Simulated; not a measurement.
# C (slab): what the fields show

Input file:

```
crystal:
  lattice:
    - [3.696, -2.1338865949, 0.0]
    - [0.0, 4.2677731898, 0.0]
    - [0.0, 0.0, 20.0]
  atoms:
    - { symbol: C, position: [0.0, 0.0, 0.3] }
    - { symbol: C, position: [0.3333333333, 0.3333333333, 0.3] }
    - { symbol: C, position: [0.6666666667, 0.3333333333, 0.3] }
    - { symbol: C, position: [0.0, 0.6666666667, 0.3] }
    - { symbol: C, position: [0.3333333333, 0.6666666667, 0.3] }
    - { symbol: C, position: [0.6666666667, 0.0, 0.3] }
scf:
  occupations: { method: gaussian, width: 0.05 }
output:
  forces: true
  write_density: true
  write_potential: true
  elf: true
  volumetric_format: npy
hamiltonian:
  xc: { exchange: rpw86, correlation: pbe }
  dispersion: rvv10
kpoints:
  mp_grid: { grid: [7, 7, 1] }
```

Launched as:

```sh
dft run input.yaml --threads 4 --pin off --max-ram 8192MiB --backend cpu --events-out ev --progress --plain --runs-dir out
```

All numbers below come from DFT custom functional+rVV10, scalar-relativistic, plane waves, PAW.

The density is the valence pseudo-density of a PAW calculation; it isn't the true density close to the nuclei.

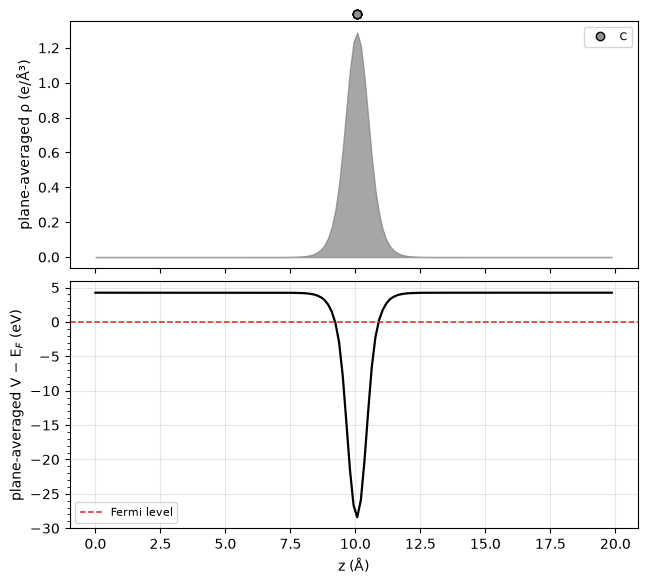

Figure 1. Plane average of the electrostatic potential energy of an electron and of the valence charge density (pseudo) across the slab. Circles mark the heights of the atoms.

Question: How far below the vacuum level is the Fermi level?

Answer: The potential is flat in the vacuum, 4.25 eV above the Fermi level; this is the work function, the same on both faces.

Question: What are the slab's thickness and the vacuum gap?

Answer: The outermost nuclei are 0.0 Å apart, in 1 atomic plane; the vacuum between periodic images is 20.0 Å wide.

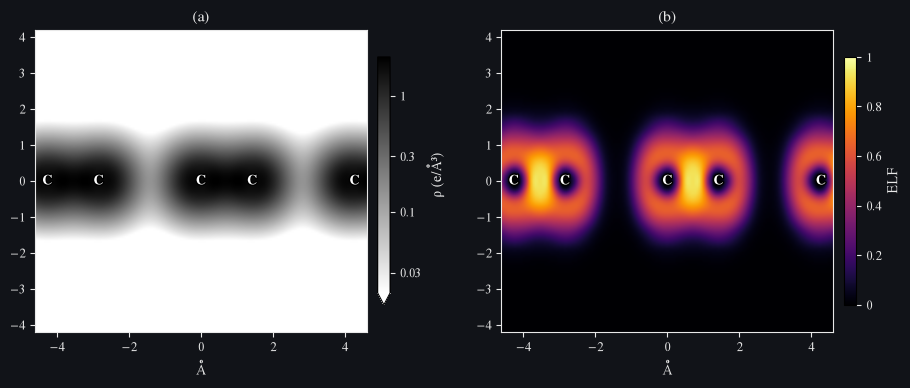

Figure 2. (a) valence pseudo-density; (b) electron localisation function on the (010) plane of the calculation cell, a cut from vacuum to vacuum.

Question: What does the map show?

Answer:
- The plane passes through C nuclei.
- C–C (1.42 Å): ρ is about 2 e/Å³ halfway; the ELF peaks at about 0.95 between the atoms.
- The density dies away to nearly zero in the vacuum.

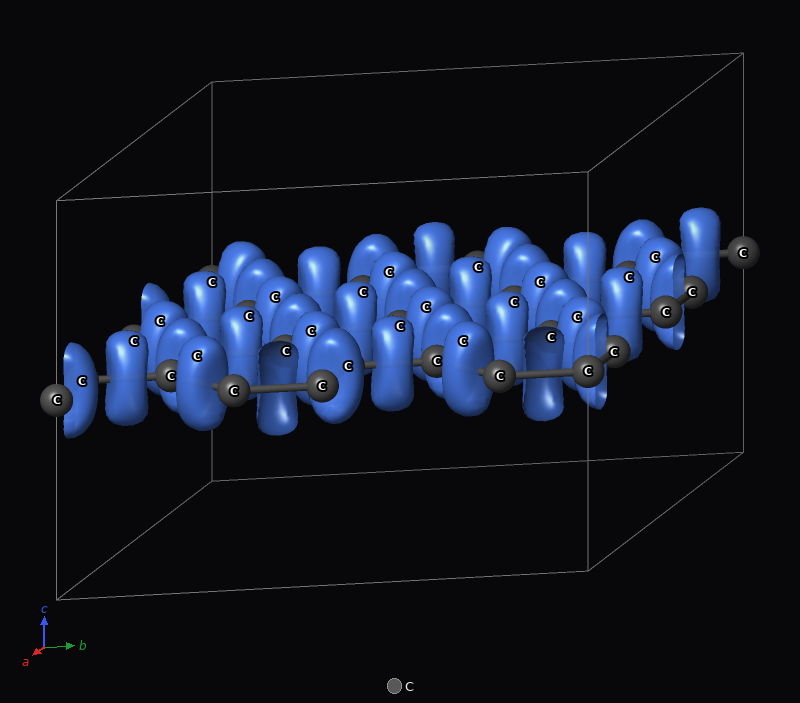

Figure 3. Isosurface of the electron localisation function at 0.75 (blue), seen slightly off an axis. Core shells and regions of very low density are left out. Sticks mark near contacts.

Question: Describe the localisation domains.

Answer: The ELF exceeds this value in nine regions between bonded C–C atoms, counted in one cell of 6 atoms. Counts are for one cell; the picture repeats the cell along the surface.

Question: Does the calculation give a band gap?

Answer: It is gapless in this calculation (a metal or semimetal).

Cost: the run behind this (6 atoms in its input) took 2.1 s (wall time) on 4 threads of Intel Xeon Platinum 8488C (Sapphire Rapids), with a peak memory of 0.66 GiB. The host was shared, so the time is rough. The program was a development build.
